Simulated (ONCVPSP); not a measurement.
**Pseudopotential generation, with input and output: Gd**

System: gadolinium (Gd, Z = 64), core [Kr] 4d10 4f7, reference valence 5s2 5p6 5d1 6s2, valence charge 11.
Method: ONCV potential, LDA (Perdew-Wang 92), fully relativistic, made with ONCVPSP 4.0.1.

## Input
```
# ATOM AND REFERENCE CONFIGURATION
# atsym  z   nc   nv     iexc    psfile
  Gd 64.00   10    4  -001012      upf
#
#   n    l    f
    1    0    2.00
    2    0    2.00
    2    1    6.00
    3    0    2.00
    3    1    6.00
    3    2   10.00
    4    0    2.00
    4    1    6.00
    4    2   10.00
    4    3    7.00
    5    0    2.00
    5    1    6.00
    5    2    1.00
    6    0    2.00
#
# PSEUDOPOTENTIAL AND OPTIMIZATION
# lmax
    3
#
#   l,   rc,      ep,       ncon, nbas, qcut
    0    2.05    0.00    5    8    5.50
    1    1.65    0.00    4    9    4.90
    2    1.65    0.00    4    8    6.00
    3    2.05    0.34    4    8    5.30
#
# LOCAL POTENTIAL
# lloc, lpopt,  rc(5),   dvloc0
    2    5    1.65    0.00
#
# VANDERBILT-KLEINMAN-BYLANDER PROJECTORs
# l, nproj, debl
    0    2    2.60
    1    2    1.10
    2    0    0.50
    3    2    2.50
#
# MODEL CORE CHARGE
# icmod, fcfact, rcfact
    4    0.75    0.00
#
# LOG DERIVATIVE ANALYSIS
# epsh1, epsh2, depsh
   -3.00    5.00    0.02
#
# OUTPUT GRID
# rlmax, drl
    6.00    0.01
#
# TEST CONFIGURATIONS
# ncnf
    4
# nvcnf
#   n    l    f
    4
    5    0    2.00
    5    1    6.00
    5    2    1.00
    6    0    1.00
#
    4
    5    0    2.00
    5    1    6.00
    5    2    1.00
    6    0    0.00
#
    4
    5    0    2.00
    5    1    6.00
    5    2    0.00
    6    0    0.00
#
    4
    5    0    1.00
    5    1    6.00
    5    2    1.00
    6    0    2.00
#
```

Launched with:
```bash
oncvpspr.x < Gd.dat > Gd.out
```

## Log (extracts)
```
ONCVPSP  (Optimized Norm-Conservinng Vanderbilt PSeudopotential)
relativistic version 4.0.1

#   n    l    f        energy (Ha)
    1    0    2.00    -1.8376422D+03
    2    0    2.00    -3.0330802D+02
    2    1    6.00    -2.6256064D+02    -2.8810342D+02
    3    0    2.00    -6.7220843D+01
    3    1    6.00    -5.5382925D+01    -6.0620173D+01
    3    2   10.00    -4.2805896D+01    -4.3948011D+01
    4    0    2.00    -1.3520334D+01
    4    1    6.00    -9.7793544D+00    -1.0951681D+01
    4    2   10.00    -5.3287109D+00    -5.5406544D+00
    4    3    7.00    -3.1431792D-01    -3.4218435D-01
    5    0    2.00    -1.8297025D+00
    5    1    6.00    -9.5767604D-01    -1.1196828D+00
    5    2    1.00    -9.4966481D-02    -1.0493063D-01
    6    0    2.00    -1.5687620D-01

Reference configufation results
  iterations    30
  all-electron total energy (Ha)   -1.12725268D+04

Begin loop to  construct optimized pseudo wave functions
and semi-local pseudopoentials for all angular momenta

Calculating optimized projector #   1

 for l=   0

    Fraction of norm inside rc  0.932921
    Optimizing pswf for qcut=   5.49 a_B^-1,  ecut=  15.08 Ha
    Residual kinetic energy error=  3.13D-04 Ha

    Energy error per electron        Cutoff
         Ha          eV             Ha
         0.01000     0.27211       10.49
         0.00100     0.02721       13.51
         0.00010     0.00272       30.72
         0.00001     0.00027       40.81

Calculating optimized projector #   2

 for l=   0

    Fraction of norm inside rc  0.053448
    Optimizing pswf for qcut=   5.49 a_B^-1,  ecut=  15.08 Ha
    Residual kinetic energy error=  1.01D-04 Ha

    Energy error per electron        Cutoff
         Ha          eV             Ha
         0.01000     0.27211        7.91
         0.00100     0.02721       11.99
         0.00010     0.00272       15.16
         0.00001     0.00027       35.39

   Wellstate for l =  1  n =  6 kap= -2
     eigenvalue =   0.1423
     asymptotic potential =   0.6423
     half-point radius =  5.2153

Calculating optimized projector #   1

 for l=   1

    Fraction of norm inside rc  0.592424
    Optimizing pswf for qcut=   4.91 a_B^-1,  ecut=  12.06 Ha
    Residual kinetic energy error=  2.99D-03 Ha

    Energy error per electron        Cutoff
         Ha          eV             Ha
         0.01000     0.27211        6.09
         0.00100     0.02721       32.42
         0.00010     0.00272       94.59
         0.00001     0.00027      110.58

Calculating optimized projector #   2

 for l=   1

    Fraction of norm inside rc  0.079324
    Optimizing pswf for qcut=   4.91 a_B^-1,  ecut=  12.06 Ha
    Residual kinetic energy error=  9.48D-04 Ha

    Energy error per electron        Cutoff
         Ha          eV             Ha
         0.01000     0.27211        4.44
         0.00100     0.02721       11.84
         0.00010     0.00272       31.01
         0.00001     0.00027      109.81

   Wellstate for l =  1  n =  6 kap=  1
     eigenvalue =  -0.0197

Calculating optimized projector #   1

 for l=   1

    Fraction of norm inside rc  0.664242
    Optimizing pswf for qcut=   4.91 a_B^-1,  ecut=  12.06 Ha
    Residual kinetic energy error=  2.62D-03 Ha

    Energy error per electron        Cutoff
         Ha          eV             Ha
         0.01000     0.27211        5.81
         0.00100     0.02721       28.06
         0.00010     0.00272       94.94
         0.00001     0.00027      111.41

Calculating optimized projector #   2

 for l=   1

    Fraction of norm inside rc  0.073604
    Optimizing pswf for qcut=   4.91 a_B^-1,  ecut=  12.06 Ha
    Residual kinetic energy error=  8.12D-04 Ha

    Energy error per electron        Cutoff
         Ha          eV             Ha
         0.01000     0.27211        4.94
         0.00100     0.02721       11.18
         0.00010     0.00272       26.99
         0.00001     0.00027       85.81

Calculating optimized projector #   1

 for l=   2

    Fraction of norm inside rc  0.164415
    Optimizing pswf for qcut=   6.00 a_B^-1,  ecut=  18.00 Ha
    Residual kinetic energy error=  4.05D-06 Ha

    Energy error per electron        Cutoff
         Ha          eV             Ha
         0.01000     0.27211        5.83
         0.00100     0.02721        8.15
         0.00010     0.00272       10.01
         0.00001     0.00027       13.80

Calculating optimized projector #   1

 for l=   2

    Fraction of norm inside rc  0.181686
    Optimizing pswf for qcut=   6.00 a_B^-1,  ecut=  18.00 Ha
    Residual kinetic energy error=  4.62D-06 Ha

    Energy error per electron        Cutoff
         Ha          eV             Ha
         0.01000     0.27211        6.18
         0.00100     0.02721        8.47
         0.00010     0.00272       10.43
         0.00001     0.00027       15.73

   Wellstate for l =  3  n =  5 kap= -4
     eigenvalue =   0.3400
     asymptotic potential =   0.8400
     half-point radius =  7.0750

   Wellstate for l =  3  n =  7 kap= -4
     eigenvalue =   2.8400
     asymptotic potential =   3.3400
     half-point radius =  4.2811

Calculating optimized projector #   1

 for l=   3

    Fraction of norm inside rc  0.022453
    Optimizing pswf for qcut=   5.31 a_B^-1,  ecut=  14.08 Ha
    Residual kinetic energy error=  4.08D-03 Ha
 ERROR pspot:  first pseudo wave function has node,          program will stop
 ERROR pspot: try changing psp parameters for this l
```

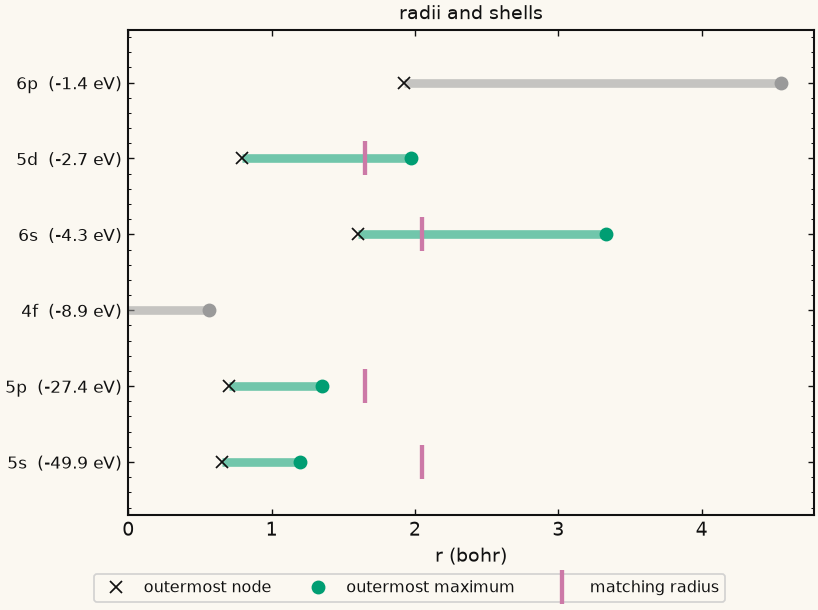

**Figure 1.** Outer shells of the all-electron reference atom: each bar runs from the outermost node (or the nucleus) to the outermost maximum of u(r); the tick is the radius chosen for the pseudo-wave. Shells without a tick have no pseudo-wave of their own. Levels, nodes and maxima are from ld1.x, scalar-relativistic.

- Radii against the shells: 5s: 2.05 bohr, outside the maximum; 5p: 1.65 bohr, outside the maximum; 6s: 2.05 bohr, between node and maximum; 5d: 1.65 bohr, between node and maximum.

## What the run reported

| quantity | value |
| --- | --- |
| outcome | ended with an error |
| hardware | 1 CPU thread, shared host |
| wall time | 1.8 s |

## Diagnosis

The generator stopped with the message “ERROR pspot: first pseudo wave function has node, program will stop”. In words: the optimised pseudo-wave of the first projector has a node, so the radial equation cannot be inverted for a potential. The open f shell is frozen into the core, so the potential fits one valence alone and carries no f magnetism. It was at work on the f channel when it stopped.
